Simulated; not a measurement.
# Pair distribution of 70Al₂O₃–30P₂O₅ (mol %) glass

A 70Al₂O₃–30P₂O₅ (mol %) glass at 2.86 g/cm³. 762 atoms were held at 4000 K as a melt, then quenched to 300 K at 500 K/ps, with the pair potential of Pedone and co-workers (2006). After that the atoms were relaxed with revPBE in the fixed cell. At this density revPBE finds a pressure of 3.9 GPa: the cell would rather grow. g(r) compares the number of pairs at each distance with that of a uniform spread of atoms; distances are smeared by 0.09 Å.

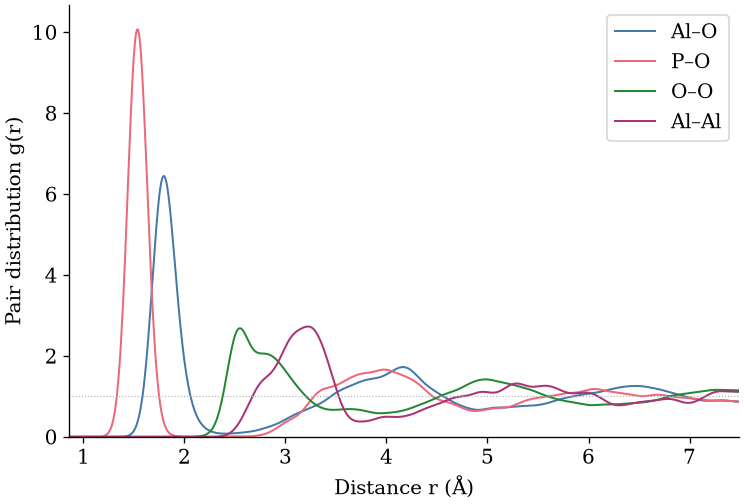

g(r) of Al–O peaks at 1.8 Å. Counted to 2.4 Å, an Al atom has 4.5 O neighbours on average. The P–O bonds average 1.55 Å, with a spread of 0.04 Å, and no P–O pair lies between 1.82 and 2.49 Å, so neighbours can be counted without a choice of cutoff: every P atom has four.

Values given without a source come from calculations.

Run time: 4.2 min on 1 × NVIDIA GB200 with 32 threads of Arm Neoverse V2, shared host (relaxation of atoms, revPBE, Al95P41O245, 762 atoms, k-mesh 1×1×1, cutoff 420 eV).
